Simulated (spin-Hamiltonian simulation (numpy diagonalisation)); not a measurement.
# A phosphorus-centred radical: what one parameter does to the EPR spectrum

Both are simulated powder spectra of a phosphorus-centred radical at 9.5 GHz, from spin Hamiltonians that differ in one respect. g along z went from 1.9981 to 1.9681.

For spectrum 1: spin S = 1/2; g = 2.0018, 1.9980 and 1.9981 along x, y and z; A⊥(³¹P) = 1413 MHz and A∥(³¹P) = 1796 MHz.

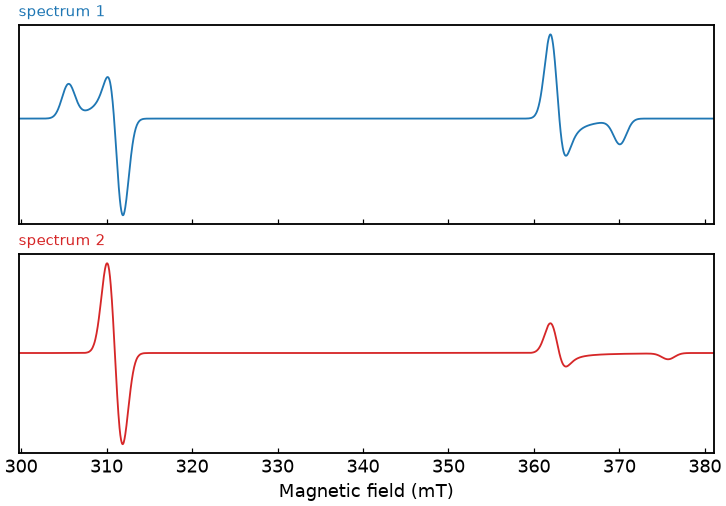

For crystallites with that axis along the field, this moves the resonance from 339.7 to 344.9 mT (hyperfine splitting left out). Signals of the other axes stay where they were.
